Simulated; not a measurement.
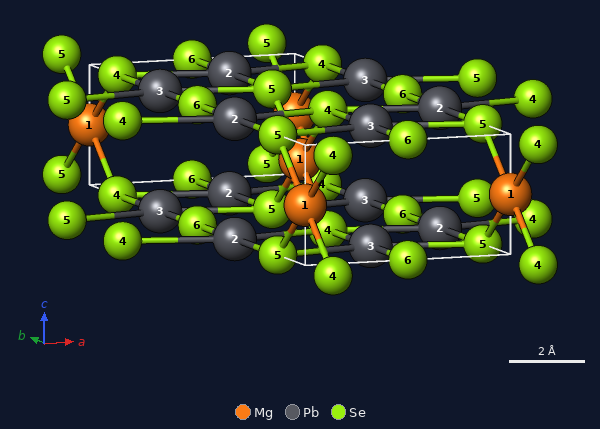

Figure 1. The structure (ball-and-stick view of the cell 2 times as large as that of the calculation, set on its symmetry axes, seen slightly off an axis; bonded neighbours outside the cell are drawn too; atoms are numbered from 1 in the order of the input). An atom can appear more than once, as a periodic image.

# Run report: MgPb2Se3, single-point calculation

System: MgPb2Se3 (6 atoms in the cell).
Method: DFT, r2SCAN+rVV10, plane waves, PAW, no spin polarisation.

The structure was built on a prototype by a generator; it need not be a known phase. The geometry comes from this level: r2scan-rvv10. Figures and captions count atoms from 1; the log counts them from 0 in places.

Log:
```
scf.n_extra_bands = 5 over 43 filled bands (N_el = 86.0): the run solves 48 bands
Engine: dft, x86_64-unknown-linux-gnu
Pseudopotentials: kind: paw
Pseudopotential: Mg, paw, valence charge 10, recommended cutoff 500 eV (meta_gga), Mg.paw
Pseudopotential: Pb, paw, valence charge 14, recommended cutoff 500 eV (meta_gga), Pb.paw
Pseudopotential: Se, paw, valence charge 16, recommended cutoff 500 eV (meta_gga), Se.paw
Functional definition: r2SCAN+rVV10
  parameter k0 = 0.174
  parameter k1 = 0.065
  parameter a1 = 4.9479
  exchange = r2scan_x(k0 = k0, k1 = k1, a1 = a1)
  correlation = r2scan_c + rvv10(11.95, 0.0093)
Crystal: 6 atoms, lattice volume = 159.006 Å³
Basis set: ecut = 500 eV, 3985 PW (Γ), exchange–correlation on 288×288×108 points (64 copies of the dense FFT grid, shifted against one another)
Bands: 48, of which v1, the nominal top of the filled ones, is band 43 counted from 1 (42 counted from 0)
Symmetry: 8 space group operations
Space group: Cmmm (ITA 65), of the structure as read, at distance tolerance 5.4e-5 Å
k-points: 65 of 288
Non-local potential: Mg, projectors of the file, l = 0: 3, l = 1: 2, l = 2: 1
Non-local potential: Pb, projectors of the file, l = 0: 2, l = 1: 2, l = 2: 2, l = 3: 2
Non-local potential: Se, projectors of the file, l = 0: 2, l = 1: 2, l = 2: 3, l = 3: 1
PAW form: soft (Blöchl's): semilocal exchange-correlation on the pseudo side does not see the compensation charge
rVV10 density: all electrons in the spheres
PAW frozen core: Mg, regenerated for the run's functional (the file was generated under x = pbe(κ = 0.804, μ = 0.2195149727645171), c = pbe(β = 0.06672455060314922))
PAW frozen core: Pb, regenerated for the run's functional (the file was generated under x = pbe(κ = 0.804, μ = 0.2195149727645171), c = pbe(β = 0.06672455060314922))
PAW frozen core: Se, regenerated for the run's functional (the file was generated under x = pbe(κ = 0.804, μ = 0.2195149727645171), c = pbe(β = 0.06672455060314922))
PAW one-centre angular grid: Mg, 302 points (default); XC on 224 Gauss nodes
PAW one-centre angular grid: Pb, 590 points (default); XC on 160 Gauss nodes
PAW one-centre angular grid: Se, 590 points (default); XC on 160 Gauss nodes
Initial density: superposition of atomic densities (neutral atoms: chi_scale 0, normalization atom), corrected by the library's trained network
Initial wavefunctions: pseudopotential atomic-orbital guess
Functional: x = r2scan, c = r2scan + rvv10(b = 11.95, C = 0.0093); τ floored in thin density (d = 2e-4 eV/Å³)
SCF iter   1: F=—  HF=-42194.355652 eV  |F-HF|=—  |Δ(HF+E_count)|=         —  Δρ=5.65e-3  dr2=9.49e-2  dr2_τ=8.20e-3  ethr=1.77e-3  ⟨swp⟩=7.6  Hψ=12182  notcnv=0
preconditioner: auto → LDOS  [metal: Δε(μ)=0.045 eV  Ē_g=13.159 eV  σ=0.030 eV  W_gap=0.36  n_scr=42 (ndim 8)  ℏωp=20.4 eV  f_vac=0.012  D(μ)=2.33/eV (n_scr^D=12)  β→1.0]
SCF iter   2: F=—  HF=-42194.409029 eV  |F-HF|=—  |Δ(HF+E_count)|=   5.34e-2  Δρ=2.98e-3  dr2=2.93e-2  dr2_τ=7.27e-4  ethr=1.10e-4  ⟨swp⟩=3.0  Hψ=7116  notcnv=0  defer=43
SCF iter   3: F=—  HF=-42194.399877 eV  |F-HF|=—  |Δ(HF+E_count)|=   9.15e-3  Δρ=7.79e-4  dr2=4.40e-3  dr2_τ=3.58e-5  ethr=3.41e-5  ⟨swp⟩=2.9  Hψ=6219  notcnv=0  defer=43
SCF iter   4: F=—  HF=-42194.399229 eV  |F-HF|=—  |Δ(HF+E_count)|=   6.49e-4  Δρ=2.67e-4  dr2=1.35e-4  dr2_τ=4.02e-6  ethr=5.12e-6  ⟨swp⟩=2.0  Hψ=3987  notcnv=0  defer=43
SCF iter   5: F=—  HF=-42194.399213 eV  |F-HF|=—  |Δ(HF+E_count)|=   1.52e-5  Δρ=7.33e-5  dr2=1.36e-5  dr2_τ=3.55e-7  ethr=1.57e-7  ⟨swp⟩=2.3  Hψ=5048  notcnv=0  defer=43
SCF iter   6: F=—  HF=-42194.399212 eV  |F-HF|=—  |Δ(HF+E_count)|=   1.67e-6  Δρ=2.84e-5  dr2=1.46e-6  dr2_τ=1.10e-7  ethr=1.58e-8  ⟨swp⟩=2.6  Hψ=5238  notcnv=0  defer=43
SCF iter   7: F=—  HF=-42194.399212 eV  |F-HF|=—  |Δ(HF+E_count)|=   6.69e-7  Δρ=7.79e-6  dr2=1.07e-7  dr2_τ=3.35e-9  ethr=1.70e-9  ⟨swp⟩=2.0  Hψ=5478  notcnv=0  defer=43
SCF iter   8: F=-42194.399212 eV  HF=-42194.399212 eV  |F-HF|=8.17e-9  |Δ(HF+E_count)|=   5.46e-8  Δρ=2.54e-6  dr2=1.70e-8  dr2_τ=2.87e-10  ethr=1.16e-10  ⟨swp⟩=11.7  Hψ=21936  notcnv=0
SCF 1 converged in 8 iterations: F = -42194.399212 eV  dr2 = 1.70e-8
  greatest PAW one-centre occupation: 1.000 electrons in one spin orbital (limit 2), on the Mg atom at site 0 (counted from 0), in its partial waves of l = 0
```

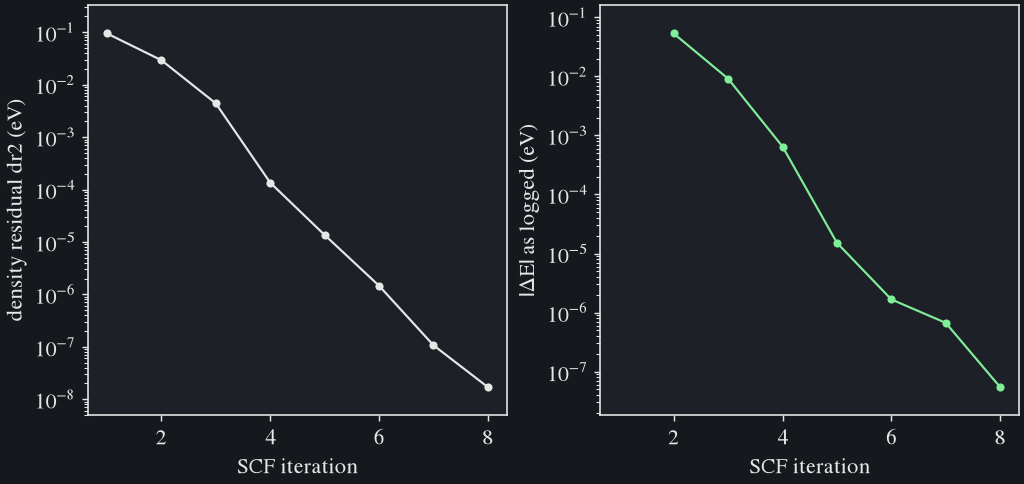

Figure 2. Convergence of the self-consistent field: density residual dr2 and size of the energy change against the SCF iteration. The residual falls at every step.

```
NSCF: frozen V_eff on 9 k-points
SCF converged after 8 iterations
Free energy (F): -42194.399212 eV
Harris-Foulkes:  -42194.399212 eV  (|F-HF|=8.17e-9)
Internal energy: -42194.391617 eV  (E = F + TS)
E sigma→0 (E₀):  -42194.395415 eV
Entropy (-TS):   -0.007595 eV (-1.266 meV/atom)
Fermi energy:    8.236517 eV
--- Per-component energies (eV) ---
  E_band       = -1651.784528
  E_kinetic    = 1007.111772
  E_local      = -11263.919440  (includes V_loc(G=0)·N_el)
  E_nonlocal   = -989.006702
  E_hartree    = 5154.010370
  E_xc         = -727.614046
  E_vxc        = -644.590609  (∫ρ·V_xc dr)
  E_paw        = -26938.045727  (= ΣΔE_a)
  E_vpaw       = -108.676468  (= ΣTr[D̂ρ^β])
  E_aug_tail   = -0.000603  (compensation charges beyond the density's cutoff)
  E_vtau       = 39.282284  (kinetic-family band-sum trace: ∫τ·v_τ [+ j·A + Jᵃ·Aᵃ] dr)
  E_ewald      = -8433.537728
  E_core_change = -3.389514  (= ΣΔE_core)
  E_smearing   = -0.007595  (= −TS)
  E_closure    = -0.000000  (closes the sum)
  Σ components = -42194.399212   (vs F -42194.399212, Δ=0.00e0)
--- Forces (eV/Å), atoms counted from 1 ---
  atom   1  Mg     0.00000000     0.00000000     0.00000000
  atom   2  Pb    -0.00000000     0.00671583     0.00000000
  atom   3  Pb     0.00000000    -0.00671583     0.00000000
  atom   4  Se    -0.00000000    -0.03689923     0.00000000
  atom   5  Se     0.00000000     0.03689923     0.00000000
  atom   6  Se     0.00000000     0.00000000     0.00000000
  max |Σ_I F_I| component: 6.94e-18 eV/Å
--- Stress (GPa, compression-positive) ---
       -0.244368       0.000000       0.000000
        0.000000       0.210283       0.000000
        0.000000       0.000000      -0.043210
  P = ⅓ Tr σ = -0.0258 GPa (-0.258 kbar)
--- Band table (eV; the first three rows and the last of 65) ---
  k-point 0: bands = ["-70.7654", "-39.9028", "-39.8901", "-39.8269", "-39.7727", "-39.7652", "-39.6739", "-39.6739", "-39.6626", "-39.6625", "-39.6622", "-39.6622", "-39.6351", "-39.6351", "-39.6318", "-39.6318", "-35.9164", "-35.8562", "-35.8170", "-9.3339", "-9.2984", "-9.1849", "-9.1436", "-9.1433", "-9.0750", "-8.9678", "-8.9592", "-8.9581", "-8.9462", "-5.8186", "-4.9976", "-4.5899", "-0.6707", "-0.6437", "3.6916", "3.9517", "4.4886", "5.4554", "5.5646", "6.6585", "8.4706", "8.6645", "9.0854", "9.5001", "10.7533", "13.0412", "13.1386", "13.4611"]
  k-point 1: bands = ["-70.7653", "-39.9021", "-39.8903", "-39.8271", "-39.7727", "-39.7651", "-39.6731", "-39.6731", "-39.6628", "-39.6627", "-39.6624", "-39.6624", "-39.6351", "-39.6351", "-39.6318", "-39.6318", "-35.9162", "-35.8581", "-35.8168", "-9.2674", "-9.2287", "-9.1795", "-9.1403", "-9.1390", "-9.0725", "-8.9937", "-8.9841", "-8.9840", "-8.9708", "-5.6764", "-4.8733", "-4.4720", "-0.4719", "-0.4457", "3.8464", "4.1122", "4.6264", "5.5942", "5.6889", "6.7886", "7.4343", "8.0171", "8.4872", "8.7546", "10.9435", "13.0651", "13.2388", "13.4563"]
  k-point 2: bands = ["-70.7651", "-39.9006", "-39.8907", "-39.8275", "-39.7727", "-39.7649", "-39.6714", "-39.6714", "-39.6633", "-39.6632", "-39.6628", "-39.6628", "-39.6351", "-39.6350", "-39.6317", "-39.6317", "-35.9159", "-35.8625", "-35.8161", "-9.1709", "-9.1393", "-9.1330", "-9.0961", "-9.0667", "-9.0560", "-9.0553", "-9.0457", "-9.0434", "-9.0293", "-5.2943", "-4.5428", "-4.1607", "0.1102", "0.1354", "4.2650", "4.5386", "4.8207", "5.6509", "5.9230", "6.0033", "6.2146", "6.7506", "7.1309", "9.3285", "10.2606", "10.6934", "11.4779", "13.6901"]
  k-point 64: bands = ["-70.7648", "-39.8984", "-39.8913", "-39.8281", "-39.7726", "-39.7647", "-39.6689", "-39.6689", "-39.6640", "-39.6638", "-39.6634", "-39.6634", "-39.6351", "-39.6349", "-39.6317", "-39.6317", "-35.9154", "-35.8689", "-35.8152", "-9.1732", "-9.1393", "-9.1312", "-9.1275", "-9.1236", "-9.1108", "-9.1007", "-9.0570", "-8.8658", "-8.8240", "-4.5480", "-4.1578", "-3.5325", "1.1897", "2.2657", "3.3058", "3.6762", "4.7184", "4.7771", "4.9618", "5.4745", "5.8161", "6.8082", "7.4126", "7.4210", "8.3105", "11.4358", "12.0945", "12.5885"]
```

File rho_z.tsv:
```
# z_ang	rho[e/angstrom^3]
# format = dft-planar-average/11
# lattice	2.957885277	-8.209694378	0.000000000
# lattice	2.957885277	8.209694378	0.000000000
# lattice	0.000000000	0.000000000	3.273971902
# sites	6
# site	12	0.000000000	0.000000000	1.636985951
# site	82	2.957885277	-2.839602778	0.000000000
# site	82	2.957885277	2.839602778	0.000000000
# site	34	2.957885277	6.099022171	0.000000000
# site	34	2.957885277	-6.099022171	0.000000000
# site	34	2.957885277	0.000000000	0.000000000
0.000000	1.689913e0
0.121258	1.549491e0
0.242516	1.218819e0
0.363775	8.680067e-1
0.485033	5.974405e-1
0.606291	4.161541e-1
0.727549	2.990221e-1
0.848808	2.231662e-1
0.970066	1.738806e-1
1.091324	1.500697e-1
1.212582	1.606800e-1
1.333840	2.076634e-1
1.455099	2.725853e-1
1.576357	3.196800e-1
1.697615	3.196800e-1
1.818873	2.725853e-1
1.940131	2.076634e-1
2.061390	1.606800e-1
2.182648	1.500697e-1
2.303906	1.738806e-1
2.425164	2.231662e-1
2.546423	2.990221e-1
2.667681	4.161541e-1
2.788939	5.974405e-1
2.910197	8.680067e-1
3.031455	1.218819e0
3.152714	1.549491e0
```

File v_z.tsv:
```
# z_ang	v_es[eV]	v_tot[eV]
# format = dft-planar-average/11
# xc	r2scan
# density_cutoff_ev	2500
# datasets	Mg=:simpson_from_first_knot:soft:shift=0	Pb=:simpson_from_first_knot:soft:shift=0	Se=:simpson_from_first_knot:soft:shift=0
# lattice	2.957885277	-8.209694378	0.000000000
# lattice	2.957885277	8.209694378	0.000000000
# lattice	0.000000000	0.000000000	3.273971902
# sites	6
# site	12	0.000000000	0.000000000	1.636985951
# site	82	2.957885277	-2.839602778	0.000000000
# site	82	2.957885277	2.839602778	0.000000000
# site	34	2.957885277	6.099022171	0.000000000
# site	34	2.957885277	-6.099022171	0.000000000
# site	34	2.957885277	0.000000000	0.000000000
0.000000	7.562354e-1	-1.279934e1
0.121258	8.088610e-1	-1.265232e1
0.242516	9.928206e-1	-1.214144e1
0.363775	1.375497e0	-1.124586e1
0.485033	2.059195e0	-9.872602e0
0.606291	3.160833e0	-8.021684e0
0.727549	4.715514e0	-5.660601e0
0.848808	6.485729e0	-3.103637e0
0.970066	7.963016e0	-8.527363e-1
1.091324	8.779277e0	6.037286e-1
1.212582	9.056218e0	1.446228e0
1.333840	9.089063e0	1.814267e0
1.455099	9.028948e0	1.995629e0
1.576357	8.970812e0	2.095310e0
1.697615	8.970812e0	2.095310e0
1.818873	9.028948e0	1.995629e0
1.940131	9.089063e0	1.814267e0
2.061390	9.056218e0	1.446228e0
2.182648	8.779277e0	6.037286e-1
2.303906	7.963016e0	-8.527363e-1
2.425164	6.485729e0	-3.103637e0
2.546423	4.715514e0	-5.660601e0
2.667681	3.160833e0	-8.021684e0
2.788939	2.059195e0	-9.872602e0
2.910197	1.375497e0	-1.124586e1
3.031455	9.928206e-1	-1.214144e1
3.152714	8.088610e-1	-1.265232e1
```

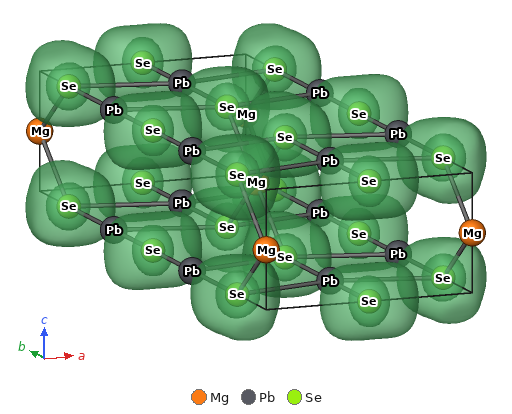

Figure 3. Isosurface of the ELF at 0.7 (green), seen slightly off an axis. Core shells and regions of very low density are left out. Sticks mark near contacts. The outline is the cell set on symmetry axes. Profiles from the grid: Mg–Se (2.67 Å): the ELF is about 0.75 at the midpoint, which marks a contact without a shared pair. Pb–Se (2.84 Å): the ELF peaks at about 0.80 in the valence shell of Se, 0.9 Å from its nucleus, and drops to about 0.25 between the two atoms. The fields are those of the smooth PAW valence density.

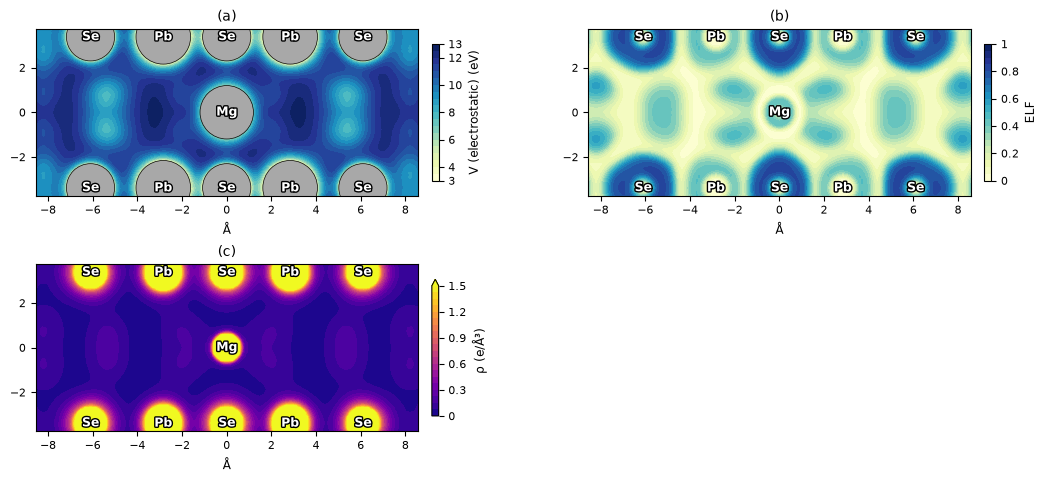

Figure 4. (a) electrostatic potential (local pseudopotential plus Hartree) felt by an electron; (b) ELF; (c) valence charge density (pseudo) on the (101̄) plane of the conventional cell. Grey discs, where drawn, cover atomic cores. The section cuts through Mg, Pb and Se sites. Pb–Se (2.84 Å): ρ at the midpoint is about 0.3 e/Å³; the ELF peaks at about 0.80 in the valence shell of Se, 0.9 Å from its nucleus, and drops to about 0.25 between the two atoms. Pb–Se (3.26 Å): ρ at the midpoint is about 0.14 e/Å³; the ELF peaks at about 0.80 in the valence shell of Se, 0.9 Å from its nucleus, and drops to about 0.15 between the two atoms. Away from the nuclei the density in this plane falls to 0.03 e/Å³ at its lowest. Outside the cores the potential energy rises away from the atoms and is highest about 1.9 Å from the nearest atoms; outside the discs it spans about 9 eV, and its zero is arbitrary.

This output came from the following input.

Input:
```yaml
crystal:
  lattice:
    - [2.9578852771, -8.2096943784, 0.0]
    - [2.9578852771, 8.2096943784, 0.0]
    - [0.0, 0.0, 3.2739719016]
  atoms:
    - { symbol: Mg, position: [0.0, 0.0, 0.5] }
    - { symbol: Pb, position: [0.6729420516, 0.3270579484, 0.0] }
    - { symbol: Pb, position: [0.3270579484, 0.6729420516, 0.0] }
    - { symbol: Se, position: [0.1285475506, 0.8714524494, 0.0] }
    - { symbol: Se, position: [0.8714524494, 0.1285475506, 0.0] }
    - { symbol: Se, position: [0.5, 0.5, 0.0] }
kpoints:
  mp_grid: { grid: [6, 6, 8] }
  band_path:
    path:
      - [0.0, 0.0, 0.0]
      - [-0.5, 0.5, 0.0]
      - [-0.282452539, 0.717547461, 0.0]
      - [0.282452539, 0.282452539, 0.0]
      - [0.0, 0.0, 0.5]
      - [0.282452539, 0.282452539, 0.5]
      - [-0.282452539, 0.717547461, 0.5]
      - [-0.5, 0.5, 0.5]
      - [0.0, 0.5, 0.0]
    npoints: 1
hamiltonian:
  xc: r2scan
  dispersion: rvv10
scf:
  occupations: { method: fermi_dirac, width: 0.03 }
  n_extra_bands: 5
output:
  forces: true
  stress: true
  eigenvalues: true
  write_density: true
  write_potential: true
  elf: true
  volumetric_format: npy
```

Command:
```bash
dft run input.yaml --threads 2 --pin off --max-ram 2211MiB --backend cpu --events-out ev --progress --plain --runs-dir out
```

Key numbers:

- outcome: converged
- space group (tolerance 0.01 Å): Cmmm (65)
- electrons treated: 86
- free energy: −42194.3992 eV
- Fermi energy: 8.237 eV
- band gap: none (metallic)
- pressure: −0.03 GPa
- largest force (length of the vector): 0.037 eV/Å
- hardware: 2 threads of Intel Xeon (Granite Rapids), 32 GiB of memory available, shared host
- wall time: 30 s (CPU time 58 s)
- peak memory: 1.4 GiB

Notes:

Spin–orbit coupling is left out, which matters for Pb.
